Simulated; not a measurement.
# BeB: one candidate of a structure search, part 2 of 3

The task: take a trial cell of BeB to zero force and stress.

DFT PBE, scalar-relativistic, plane waves, PAW. Earlier steps stand in the parts before.

## 4. Full relaxation

The end of the coarse run is made exact in the group found at a tolerance of 0.06 Å and reduced to its primitive cell.

input.yaml reads:

```yaml
crystal:
  lattice:
    - [1.9571280679, 0.0, 0.0]
    - [-0.978564034, 1.6949226253, 0.0]
    - [0.0, 0.0, 5.2485559196]
  atoms:
    - { symbol: Be, position: [0.0, 0.0, 0.5] }
    - { symbol: B, position: [0.0, 0.0, 0.0] }
basis:
  ecutwfc: 420
kpoints:
  mp_grid: { grid: [33, 33, 10] }
hamiltonian:
  xc: pbe
scf:
  occupations: { method: gaussian, width: 0.1 }
output:
  forces: true
  stress: true
  eigenvalues: true
  write_density: true
  write_potential: true
  elf: true
  volumetric_format: npy
relax:
  adjacent_minimum: "off"
  f_tol: 0.01
  max_steps: 80
  cell: { stress_tol: 0.05 }
```

Run with:

```bash
$ dft run input.yaml --threads 1 --pin off --max-ram 2048MiB --backend cpu --events-out ev --progress --plain --runs-dir out
```

Standard output:

```text
Warning: RAYON_NUM_THREADS=1 ignored (pool sized by the plan → 1); use --threads N
Engine: dft, x86_64-unknown-linux-gnu
Pseudopotentials: kind: paw
Pseudopotential: Be, paw, valence charge 2, recommended cutoff 420 eV (normal), Be.paw
Pseudopotential: B, paw, valence charge 3, recommended cutoff 420 eV (normal), B.paw
Functional definition: PBE
  parameter kappa = 0.804
  parameter beta = 0.06672455060314922
  exchange = pbe_x(kappa = kappa, mu = beta*pi^2/3)
  correlation = pbe_c(beta = beta)
Crystal: 2 atoms, lattice volume = 17.410 Å³
Basis set: ecut = 420 eV, 359 PW (Γ), exchange–correlation on 30×30×72 points (8 copies of the dense FFT grid, shifted against one another)
Bands: 7, of which v1, the nominal top of the filled ones, is band 3 counted from 1 (2 counted from 0)
Symmetry: 24 space group operations
Space group: P6/mmm (ITA 191), of the structure as read, at distance tolerance 2.6e-5 Å
k-points: 648 of 10890
Non-local potential: Be, projectors of the file, l = 0: 2, l = 1: 2, l = 2: 1
Non-local potential: B, projectors of the file, l = 0: 2, l = 1: 2, l = 2: 1
PAW form: soft (Blöchl's): semilocal exchange-correlation on the pseudo side does not see the compensation charge
PAW one-centre angular grid: Be, 110 points (default); XC on 64 Gauss nodes
PAW one-centre angular grid: B, 110 points (default); XC on 64 Gauss nodes
Initial density: superposition of atomic densities (neutral atoms: chi_scale 0, normalization atom), corrected by the library's trained network
Initial wavefunctions: pseudopotential atomic-orbital guess
Functional: x = pbe(κ = 0.804, μ = 0.2195149727645171), c = pbe(β = 0.06672455060314922)
SCF iter   1: F=—  HF=-246.547287 eV  |F-HF|=—  |Δ(HF+E_count)|=         —  Δρ=3.43e-3  dr2=7.58e-3  ethr=1.77e-3  ⟨swp⟩=5.1  Hψ=35807  notcnv=0
preconditioner: auto → none  [metal: Δε(μ)=0.004 eV  Ē_g=13.204 eV  σ=0.100 eV  W_gap=0.02  n_scr=2 (ndim 8)  ℏωp=19.9 eV  f_vac=0.000  D(μ)=0.67/eV (n_scr^D=4)  sad-step TF]
SCF iter   2: F=—  HF=-246.546879 eV  |F-HF|=—  |Δ(HF+E_count)|=   4.09e-4  Δρ=2.23e-3  dr2=3.53e-3  ethr=1.52e-4  ⟨swp⟩=1.0  Hψ=9720  notcnv=0
SCF iter   3: F=—  HF=-246.546432 eV  |F-HF|=—  |Δ(HF+E_count)|=   4.46e-4  Δρ=2.79e-4  dr2=1.46e-5  ethr=7.06e-5  ⟨swp⟩=1.0  Hψ=4298  notcnv=0
SCF iter   4: F=—  HF=-246.546471 eV  |F-HF|=—  |Δ(HF+E_count)|=   3.81e-5  Δρ=6.17e-5  dr2=1.20e-6  ethr=2.92e-7  ⟨swp⟩=1.8  Hψ=5067  notcnv=0
iter 5 did not close the SCF: its close was put off for the readings that it lacked (scf_convergence_deferred on its scf_iter line)
SCF iter   5: F=-246.546471 eV  HF=-246.546471 eV  |F-HF|=1.02e-8  |Δ(HF+E_count)|=   7.32e-8  Δρ=1.10e-5  dr2=2.70e-8  ethr=2.41e-8  ⟨swp⟩=1.0  Hψ=4344  notcnv=0
SCF iter   6: F=-246.546471 eV  HF=-246.546471 eV  |F-HF|=2.04e-10  |Δ(HF+E_count)|=   6.36e-9  Δρ=1.22e-6  dr2=4.24e-10  ethr=5.41e-10  ⟨swp⟩=5.6  Hψ=20561  notcnv=0
the search or the solves at the SCF's close seem to have found levels that the self-consistency loop had missed (the run counts 1). By its estimate they hold under 1e-12 electrons; where the run keeps them, the occupations were computed again with them
SCF 1 converged in 6 iterations: F = -246.546471 eV  dr2 = 4.24e-10
relax step   1: F+E_penalty+E_count = -246.54647065 eV  Δ(F+E_penalty+E_count) = +0.000e0 eV  max|allowed force component| = 1.181e-32 eV/Å  Δτ_max = 0.0000 Å  P = -0.987 GPa  Ω = 17.410 Å³  (6 SCF iters, dr2 threshold 1.00e-7 eV, accepted)
Crystal: 2 atoms, lattice volume = 17.085 Å³
Initial density: handed on by an earlier stage of this run
Initial wavefunctions: those handed on with the density
iter 1 solved again at ethr=5.94e-5 eV; its pass at ethr=3.10e-3 eV (dr2=2.97e-3 eV) is discarded
SCF iter   1: F=—  HF=-246.550229 eV  |F-HF|=—  |Δ(HF+E_count)|=         —  Δρ=1.83e-3  dr2=2.93e-3  ethr=5.94e-5  ⟨swp⟩=1.0  Hψ=40929  notcnv=0
preconditioner: auto → none  [metal: Δε(μ)=0.013 eV  Ē_g=13.319 eV  σ=0.100 eV  W_gap=0.07  n_scr=2 (ndim 8)  ℏωp=20.1 eV  f_vac=0.000  D(μ)=0.66/eV (n_scr^D=4)]
SCF iter   2: F=—  HF=-246.549854 eV  |F-HF|=—  |Δ(HF+E_count)|=   3.75e-4  Δρ=8.04e-4  dr2=3.22e-4  ethr=5.87e-5  ⟨swp⟩=1.0  Hψ=4536  notcnv=0
SCF iter   3: F=—  HF=-246.549812 eV  |F-HF|=—  |Δ(HF+E_count)|=   4.21e-5  Δρ=3.23e-4  dr2=1.02e-5  ethr=6.44e-6  ⟨swp⟩=1.1  Hψ=4603  notcnv=0
SCF iter   4: F=—  HF=-246.549836 eV  |F-HF|=—  |Δ(HF+E_count)|=   2.40e-5  Δρ=3.41e-5  dr2=5.98e-7  ethr=2.04e-7  ⟨swp⟩=1.9  Hψ=5449  notcnv=0
iter 5 did not close the SCF: its close was put off for the readings that it lacked (scf_convergence_deferred on its scf_iter line)
SCF iter   5: F=-246.549836 eV  HF=-246.549836 eV  |F-HF|=2.41e-9  |Δ(HF+E_count)|=   5.56e-8  Δρ=2.92e-6  dr2=3.39e-9  ethr=1.20e-8  ⟨swp⟩=1.0  Hψ=4564  notcnv=0
SCF iter   6: F=-246.549836 eV  HF=-246.549836 eV  |F-HF|=1.22e-11  |Δ(HF+E_count)|=  9.80e-11  Δρ=4.58e-7  dr2=1.98e-11  ethr=6.78e-11  ⟨swp⟩=4.3  Hψ=17070  notcnv=0
the search or the solves at the SCF's close seem to have found levels that the self-consistency loop had missed (the run counts 2). By its estimate they hold under 1e-12 electrons; where the run keeps them, the occupations were computed again with them
SCF 2 converged in 6 iterations: F = -246.549836 eV  dr2 = 1.98e-11
relax step   2: F+E_penalty+E_count = -246.54983606 eV  Δ(F+E_penalty+E_count) = -3.365e-3 eV  max|allowed force component| = 9.244e-33 eV/Å  Δτ_max = 0.0000 Å  P = -0.019 GPa  Ω = 17.085 Å³  energy of the carried Pulay correction = +2.669e-4 eV  (6 SCF iters, dr2 threshold 2.00e-7 eV, accepted)
Crystal: 2 atoms, lattice volume = 16.752 Å³
Basis set: ecut = 420 eV, 335 PW (Γ), exchange–correlation on 30×30×72 points (8 copies of the dense FFT grid, shifted against one another)
iter 1 solved again at ethr=5.06e-5 eV; its pass at ethr=3.10e-3 eV (dr2=2.53e-3 eV) is discarded
SCF iter   1: F=—  HF=-246.551393 eV  |F-HF|=—  |Δ(HF+E_count)|=         —  Δρ=1.83e-3  dr2=2.44e-3  ethr=5.06e-5  ⟨swp⟩=1.0  Hψ=41892  notcnv=0
preconditioner: auto → none  [metal: Δε(μ)=0.009 eV  Ē_g=13.425 eV  σ=0.100 eV  W_gap=0.05  n_scr=2 (ndim 8)  ℏωp=20.3 eV  f_vac=0.000  D(μ)=0.64/eV (n_scr^D=4)]
SCF iter   2: F=—  HF=-246.551111 eV  |F-HF|=—  |Δ(HF+E_count)|=   2.82e-4  Δρ=8.80e-4  dr2=2.42e-4  ethr=4.88e-5  ⟨swp⟩=1.0  Hψ=4536  notcnv=0
SCF iter   3: F=—  HF=-246.551085 eV  |F-HF|=—  |Δ(HF+E_count)|=   2.59e-5  Δρ=4.16e-4  dr2=1.83e-5  ethr=4.85e-6  ⟨swp⟩=1.2  Hψ=4688  notcnv=0
SCF iter   4: F=—  HF=-246.551097 eV  |F-HF|=—  |Δ(HF+E_count)|=   1.12e-5  Δρ=4.75e-5  dr2=2.88e-7  ethr=3.67e-7  ⟨swp⟩=1.6  Hψ=5248  notcnv=0
iter 5 did not close the SCF: its close was put off for the readings that it lacked (scf_convergence_deferred on its scf_iter line)
SCF iter   5: F=-246.551097 eV  HF=-246.551097 eV  |F-HF|=2.52e-9  |Δ(HF+E_count)|=   8.68e-8  Δρ=2.70e-6  dr2=3.41e-9  ethr=5.76e-9  ⟨swp⟩=1.7  Hψ=5282  notcnv=0
SCF iter   6: F=-246.551097 eV  HF=-246.551097 eV  |F-HF|=4.26e-12  |Δ(HF+E_count)|=  6.91e-11  Δρ=4.75e-7  dr2=2.25e-11  ethr=6.81e-11  ⟨swp⟩=4.3  Hψ=16923  notcnv=0
SCF 3 converged in 6 iterations: F = -246.551097 eV  dr2 = 2.25e-11
relax step   3: F+E_penalty+E_count = -246.55109663 eV  Δ(F+E_penalty+E_count) = -1.261e-3 eV  max|allowed force component| = 2.568e-34 eV/Å  Δτ_max = 0.0000 Å  P = +0.851 GPa  Ω = 16.752 Å³  energy of the carried Pulay correction = +5.516e-4 eV  (6 SCF iters, dr2 threshold 2.00e-7 eV, accepted)
Crystal: 2 atoms, lattice volume = 16.881 Å³
Basis set: ecut = 420 eV, 347 PW (Γ), exchange–correlation on 30×30×72 points (8 copies of the dense FFT grid, shifted against one another)
iter 1 solved again at ethr=1.10e-5 eV; its pass at ethr=3.10e-3 eV (dr2=5.49e-4 eV) is discarded
SCF iter   1: F=—  HF=-246.551322 eV  |F-HF|=—  |Δ(HF+E_count)|=         —  Δρ=8.07e-4  dr2=5.55e-4  ethr=1.10e-5  ⟨swp⟩=1.0  Hψ=38807  notcnv=0
preconditioner: auto → none  [metal: Δε(μ)=0.005 eV  Ē_g=13.372 eV  σ=0.100 eV  W_gap=0.03  n_scr=2 (ndim 8)  ℏωp=20.2 eV  f_vac=0.000  D(μ)=0.65/eV (n_scr^D=4)]
SCF iter   2: F=—  HF=-246.551250 eV  |F-HF|=—  |Δ(HF+E_count)|=   7.26e-5  Δρ=3.39e-4  dr2=6.04e-5  ethr=1.10e-5  ⟨swp⟩=1.0  Hψ=4536  notcnv=0
SCF iter   3: F=—  HF=-246.551249 eV  |F-HF|=—  |Δ(HF+E_count)|=   4.97e-7  Δρ=1.29e-4  dr2=1.47e-6  ethr=1.21e-6  ⟨swp⟩=1.1  Hψ=4589  notcnv=0
iter 4 did not close the SCF: its close was put off for the readings that it lacked (scf_convergence_deferred on its scf_iter line)
SCF iter   4: F=-246.551250 eV  HF=-246.551250 eV  |F-HF|=1.85e-8  |Δ(HF+E_count)|=   7.66e-7  Δρ=8.89e-6  dr2=2.66e-8  ethr=2.93e-8  ⟨swp⟩=2.0  Hψ=5537  notcnv=0
iter 5 did not close the SCF: its close was put off for the readings that it lacked (scf_convergence_deferred on its scf_iter line)
SCF iter   5: F=-246.551250 eV  HF=-246.551250 eV  |F-HF|=2.32e-11  |Δ(HF+E_count)|=  9.21e-10  Δρ=8.40e-7  dr2=7.37e-11  ethr=5.33e-10  ⟨swp⟩=1.2  Hψ=4673  notcnv=0
SCF iter   6: F=-246.551250 eV  HF=-246.551250 eV  |F-HF|=1.11e-12  |Δ(HF+E_count)|=  4.37e-11  Δρ=7.78e-8  dr2=1.77e-12  ethr=1.47e-12  ⟨swp⟩=3.3  Hψ=16328  notcnv=0
SCF 4 converged in 6 iterations: F = -246.551250 eV  dr2 = 1.77e-12
relax step   4: F+E_penalty+E_count = -246.55124995 eV  Δ(F+E_penalty+E_count) = -1.533e-4 eV  max|allowed force component| = 5.136e-33 eV/Å  Δτ_max = 0.0000 Å  P = +0.288 GPa  Ω = 16.881 Å³  energy of the carried Pulay correction = +4.456e-4 eV  (6 SCF iters, dr2 threshold 2.00e-7 eV, accepted)
Crystal: 2 atoms, lattice volume = 16.889 Å³
iter 1 solved again at ethr=1.58e-6 eV; its pass at ethr=3.10e-3 eV (dr2=7.88e-5 eV) is discarded
SCF iter   1: F=—  HF=-246.551328 eV  |F-HF|=—  |Δ(HF+E_count)|=         —  Δρ=4.59e-4  dr2=7.94e-5  ethr=1.58e-6  ⟨swp⟩=1.3  Hψ=38445  notcnv=0
preconditioner: auto → none  [metal: Δε(μ)=0.020 eV  Ē_g=13.356 eV  σ=0.100 eV  W_gap=0.11  n_scr=2 (ndim 8)  ℏωp=20.2 eV  f_vac=0.000  D(μ)=0.66/eV (n_scr^D=4)]
SCF iter   2: F=—  HF=-246.551321 eV  |F-HF|=—  |Δ(HF+E_count)|=   7.30e-6  Δρ=1.59e-4  dr2=1.57e-5  ethr=1.58e-6  ⟨swp⟩=1.1  Hψ=4598  notcnv=0
SCF iter   3: F=—  HF=-246.551319 eV  |F-HF|=—  |Δ(HF+E_count)|=   2.40e-6  Δρ=8.07e-5  dr2=1.00e-6  ethr=3.14e-7  ⟨swp⟩=1.0  Hψ=4551  notcnv=0
iter 4 did not close the SCF: its close was put off for the readings that it lacked (scf_convergence_deferred on its scf_iter line)
SCF iter   4: F=-246.551318 eV  HF=-246.551318 eV  |F-HF|=2.68e-9  |Δ(HF+E_count)|=   2.89e-7  Δρ=8.04e-6  dr2=9.06e-9  ethr=2.00e-8  ⟨swp⟩=1.9  Hψ=5688  notcnv=0
iter 5 did not close the SCF: its close was put off for the readings that it lacked (scf_convergence_deferred on its scf_iter line)
SCF iter   5: F=-246.551318 eV  HF=-246.551318 eV  |F-HF|=3.52e-10  |Δ(HF+E_count)|=  6.28e-10  Δρ=1.08e-6  dr2=4.62e-10  ethr=1.81e-10  ⟨swp⟩=1.3  Hψ=4904  notcnv=0
SCF iter   6: F=-246.551318 eV  HF=-246.551318 eV  |F-HF|=1.90e-12  |Δ(HF+E_count)|=  6.79e-11  Δρ=1.23e-7  dr2=3.72e-12  ethr=9.25e-12  ⟨swp⟩=4.0  Hψ=15848  notcnv=0
SCF 5 converged in 6 iterations: F = -246.551318 eV  dr2 = 3.72e-12
relax step   5: F+E_penalty+E_count = -246.55131829 eV  Δ(F+E_penalty+E_count) = -6.834e-5 eV  max|allowed force component| = 6.548e-33 eV/Å  Δτ_max = 0.0000 Å  P = -0.026 GPa  Ω = 16.889 Å³  energy of the carried Pulay correction = +4.460e-4 eV  (6 SCF iters, dr2 threshold 2.00e-7 eV, accepted)
Crystal: 2 atoms, lattice volume = 16.890 Å³
iter 1 solved again at ethr=9.70e-9 eV; its pass at ethr=3.10e-3 eV (dr2=4.85e-7 eV) is discarded
SCF iter   1: F=—  HF=-246.551311 eV  |F-HF|=—  |Δ(HF+E_count)|=         —  Δρ=4.45e-5  dr2=4.94e-7  ethr=9.70e-9  ⟨swp⟩=2.5  Hψ=39950  notcnv=0
preconditioner: auto → none  [metal: Δε(μ)=0.018 eV  Ē_g=13.357 eV  σ=0.100 eV  W_gap=0.10  n_scr=2 (ndim 8)  ℏωp=20.2 eV  f_vac=0.000  D(μ)=0.66/eV (n_scr^D=4)]
SCF iter   2: F=—  HF=-246.551318 eV  |F-HF|=—  |Δ(HF+E_count)|=   6.94e-6  Δρ=1.65e-5  dr2=1.12e-7  ethr=9.70e-9  ⟨swp⟩=1.5  Hψ=4989  notcnv=0
SCF iter   3: F=—  HF=-246.551318 eV  |F-HF|=—  |Δ(HF+E_count)|=   1.61e-8  Δρ=8.34e-6  dr2=9.44e-9  ethr=2.25e-9  ⟨swp⟩=1.0  Hψ=4542  notcnv=0
iter 4 did not close the SCF: its close was put off for the readings that it lacked (scf_convergence_deferred on its scf_iter line)
SCF iter   4: F=-246.551318 eV  HF=-246.551318 eV  |F-HF|=4.24e-10  |Δ(HF+E_count)|=   1.17e-9  Δρ=3.36e-6  dr2=1.55e-9  ethr=1.89e-10  ⟨swp⟩=1.1  Hψ=4578  notcnv=0
iter 5 did not close the SCF: its close was put off for the readings that it lacked (scf_convergence_deferred on its scf_iter line)
SCF iter   5: F=-246.551318 eV  HF=-246.551318 eV  |F-HF|=1.90e-11  |Δ(HF+E_count)|=  2.52e-10  Δρ=6.84e-7  dr2=6.66e-11  ethr=3.10e-11  ⟨swp⟩=1.4  Hψ=4912  notcnv=0
SCF iter   6: F=-246.551318 eV  HF=-246.551318 eV  |F-HF|=3.41e-13  |Δ(HF+E_count)|=  1.29e-11  Δρ=7.36e-8  dr2=8.72e-13  ethr=1.33e-12  ⟨swp⟩=3.5  Hψ=15190  notcnv=0
SCF 6 converged in 6 iterations: F = -246.551318 eV  dr2 = 8.72e-13
relax step   6: F+E_penalty+E_count = -246.55131801 eV  Δ(F+E_penalty+E_count) = +2.799e-7 eV  max|allowed force component| = 1.493e-33 eV/Å  Δτ_max = 0.0000 Å  P = -0.001 GPa  Ω = 16.890 Å³  energy of the carried Pulay correction = +4.445e-4 eV  (6 SCF iters, accepted)
Initial wavefunctions: pseudopotential atomic-orbital guess (no wavefunctions were taken with the density)
iter 1 solved again at ethr=1.03e-7 eV; its pass at ethr=3.10e-3 eV (dr2=5.14e-6 eV) is discarded
SCF iter   1: F=—  HF=-246.550966 eV  |F-HF|=—  |Δ(HF+E_count)|=         —  Δρ=5.54e-5  dr2=6.15e-8  ethr=1.03e-7  ⟨swp⟩=2.5  Hψ=47045  notcnv=0
preconditioner: auto → none  [metal: Δε(μ)=0.019 eV  Ē_g=13.357 eV  σ=0.100 eV  W_gap=0.11  n_scr=2 (ndim 8)  ℏωp=20.2 eV  f_vac=0.000  D(μ)=0.66/eV (n_scr^D=4)]
SCF iter   2: F=—  HF=-246.550973 eV  |F-HF|=—  |Δ(HF+E_count)|=   7.58e-6  Δρ=2.87e-5  dr2=1.71e-8  ethr=1.23e-9  ⟨swp⟩=2.3  Hψ=6182  notcnv=0
SCF iter   3: F=—  HF=-246.550974 eV  |F-HF|=—  |Δ(HF+E_count)|=   1.70e-7  Δρ=7.24e-6  dr2=6.08e-9  ethr=3.42e-10  ⟨swp⟩=2.1  Hψ=6173  notcnv=0
SCF iter   4: F=—  HF=-246.550974 eV  |F-HF|=—  |Δ(HF+E_count)|=   9.24e-9  Δρ=5.01e-7  dr2=3.00e-11  ethr=1.22e-10  ⟨swp⟩=2.0  Hψ=6012  notcnv=0
iter 5 did not close the SCF: its close was put off for the readings that it lacked (scf_convergence_deferred on its scf_iter line)
SCF iter   5: F=-246.550974 eV  HF=-246.550974 eV  |F-HF|=1.45e-12  |Δ(HF+E_count)|=  3.07e-12  Δρ=8.32e-8  dr2=2.25e-12  ethr=1.00e-12  ⟨swp⟩=1.7  Hψ=5481  notcnv=0
SCF iter   6: F=-246.550974 eV  HF=-246.550974 eV  |F-HF|=2.84e-14  |Δ(HF+E_count)|=  2.84e-14  Δρ=1.79e-8  dr2=3.33e-14  ethr=1.00e-12  ⟨swp⟩=3.0  Hψ=14275  notcnv=0
SCF 7 converged in 6 iterations: F = -246.550974 eV  dr2 = 3.33e-14
relax step   7: F+E_penalty+E_count = -246.55097363 eV  Δ(F+E_penalty+E_count) = +3.444e-4 eV  max|allowed force component| = 5.136e-34 eV/Å  Δτ_max = 0.0000 Å  P = -0.029 GPa  Ω = 16.890 Å³  stress off target by 4.99e-2 GPa  SCF on the basis re-selected at this cell (its energy is not comparable with the rows above)  (6 SCF iters)
basis re-selected at this cell: Δ(F+E_penalty+E_count) = +3.444e-4 eV, ΔP = -0.028 GPa vs the last step (what re-selecting the basis moved, of the pressure what is left beyond the Pulay correction that the steps carried, after the strain that the cell walked since its last selection, with what the two solves' SCF thresholds leave and, on support functions, any second-order correction that the steps lacked; it is no measure of the basis error at this ecutwfc). This SCF's stress stands 4.99e-2 GPa from its target on what of the cell is left free (relax.cell.stress_tol is 5.00e-2 GPa) and its largest allowed force component is 5.14e-34 eV/Å (relax.f_tol is 1.00e-2 eV/Å): within both
SCF converged after 6 iterations
Free energy (F): -246.550974 eV
Harris-Foulkes:  -246.550974 eV  (|F-HF|=2.84e-14)
Internal energy: -246.547686 eV  (E = F + TS)
E sigma→0 (E₀):  -246.549330 eV
Entropy (-TS):   -0.003287 eV (-1.644 meV/atom)
Fermi energy:    7.438162 eV
--- Per-component energies (eV) ---
  E_band       = 10.285619
  E_kinetic    = 65.213546
  E_local      = -28.491178  (includes V_loc(G=0)·N_el)
  E_nonlocal   = 17.441383
  E_hartree    = 8.628544
  E_xc         = -50.425831
  E_vxc        = -57.005554  (∫ρ·V_xc dr)
  E_paw        = -138.201247  (= ΣΔE_a)
  E_vpaw       = -4.129665  (= ΣTr[D̂ρ^β])
  E_aug_tail   = -0.000003  (compensation charges beyond the density's cutoff)
  E_ewald      = -120.712901
  E_smearing   = -0.003287  (= −TS)
  E_closure    = -0.000000  (closes the sum)
  Σ components = -246.550974   (vs F -246.550974, Δ=0.00e0)
--- Forces (eV/Å), atoms counted from 1 ---
  atom   1  Be     0.00000000     0.00000000     0.00000000
  atom   2  B     -0.00000000     0.00000000     0.00000000
  max |Σ_I F_I| component: 2.28e-33 eV/Å
--- Stress (GPa, compression-positive) ---
       -0.017988       0.000000      -0.000000
        0.000000      -0.017988       0.000000
       -0.000000       0.000000      -0.049890
  P = ⅓ Tr σ = -0.0286 GPa (-0.286 kbar)
--- Band table (eV; the first three rows and the last of 648) ---
  k-point 0: bands = ["-6.6541", "0.3885", "0.9549", "11.5195", "19.6530", "24.5534", "24.5534"]
  k-point 1: bands = ["-6.6433", "-0.1308", "1.5985", "11.1142", "20.1566", "24.5545", "24.5545"]
  k-point 2: bands = ["-6.6147", "-0.7240", "2.5661", "10.1178", "21.4479", "24.5555", "24.5555"]
  k-point 647: bands = ["5.2899", "5.2899", "10.0943", "10.0943", "10.9055", "12.7429", "20.8439"]
--- Relaxed structure (6 steps of the walk, 6 accepted, 1 SCFs on fresh bases) ---
  F+E_penalty+E_count = -246.55097363 eV   max|allowed force component| = 5.136e-34 eV/Å   (the final SCF, on the basis selected at the relaxed cell)
  cell:  # Å, volume = 16.8897 Å³
    - [1.961388543261673, 2.8930350979705304e-11, -1.7063905588960422e-29]
    - [-0.9806942716558908, 1.6986123051418967, -1.0017053477222731e-18]
    - [-6.248308054642012e-33, -3.10191536422347e-18, 5.0694929109666464]
  atoms:
    - { symbol: Be, position: [0.0, -1.925929944387236e-34, 0.5] }
    - { symbol: B, position: [5.751861428668319e-35, -2.8407343139798904e-35, 1.1591269220898192e-69] }
```

Wall time 27 s (1 thread of Intel Xeon Platinum 8559C (Emerald Rapids), shared host); peak memory 0.53 GiB.

Step by step:

| step | energy from step 1 (eV/cell) | largest force component (eV/Å) | pressure (GPa) | volume (Å³) |
| --- | --- | --- | --- | --- |
| 1 | 0.0000 | 0.0000 | -0.99 | 17.41 |
| 2 | -0.0034 | 0.0000 | -0.02 | 17.09 |
| 3 | -0.0046 | 0.0000 | 0.85 | 16.75 |
| 4 | -0.0048 | 0.0000 | 0.29 | 16.88 |
| 5 | -0.0048 | 0.0000 | -0.03 | 16.89 |
| 6 | -0.0048 | 0.0000 | 0.00 | 16.89 |
| 7 | -0.0045 | 0.0000 | -0.03 | 16.89 |

Step 1 is the start. Step 7 repeats the geometry before it on a plane-wave basis chosen anew for that cell, so its energy need not be comparable with the rows above.

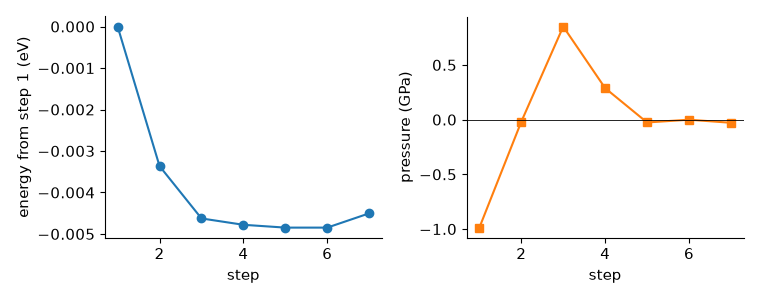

Energy and pressure along the relaxation.

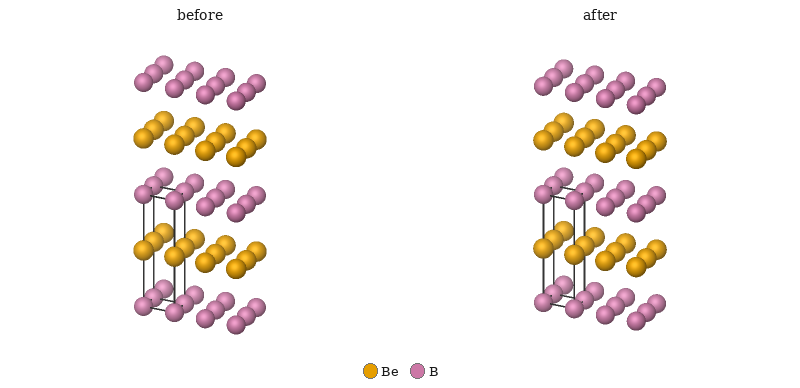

Before and after, at one scale.

|  | before | after | change |
| --- | --- | --- | --- |
| a (Å) | 1.957 | 1.961 | +0.2 % |
| b (Å) | 1.957 | 1.961 | +0.2 % |
| c (Å) | 5.249 | 5.069 | -3.4 % |
| volume (Å³/atom) | 8.71 | 8.44 | -3.0 % |
| shortest distance (Å) | 1.957 | 1.961 | +0.2 % |
| space group (0.01 Å) | P6/mmm | P6/mmm | same |

The run keeps the 24 symmetry operations of the start, so it could not have lowered the symmetry.

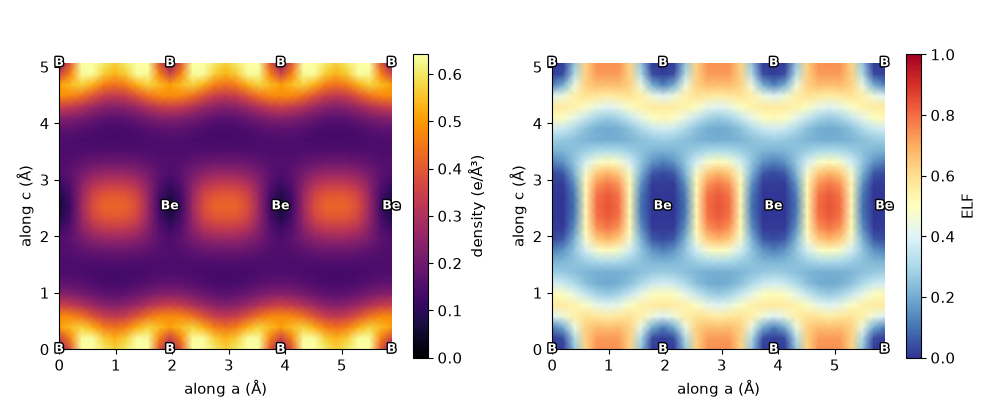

Density (left) and ELF (right) in a lattice plane of the grid's cell (edges 1.96 and 5.07 Å, at 1.000 of the third edge), which holds Be and B. Only atoms in the plane are labelled. Both are smooth fields of the valence electrons: close to the nuclei they are not physical.

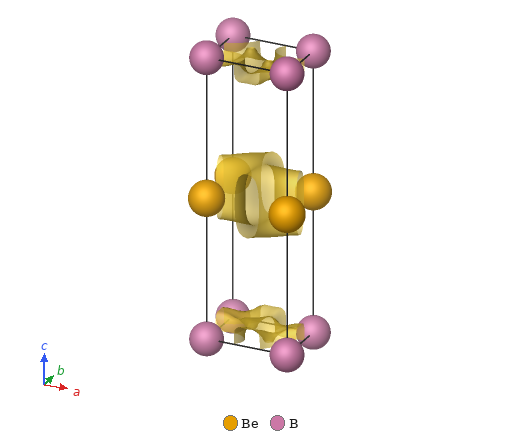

Surface of ELF = 0.69, drawn in one cell.

Outside the cores ELF peaks at 0.88 beside Be, off the lines to its neighbours, 1.0 Å from Be; 0.75 on the B–B line, 1.0 Å from B; 0.57 in the shell around B, 0.8 Å from B.

(Part 2 of 3 ends here.)
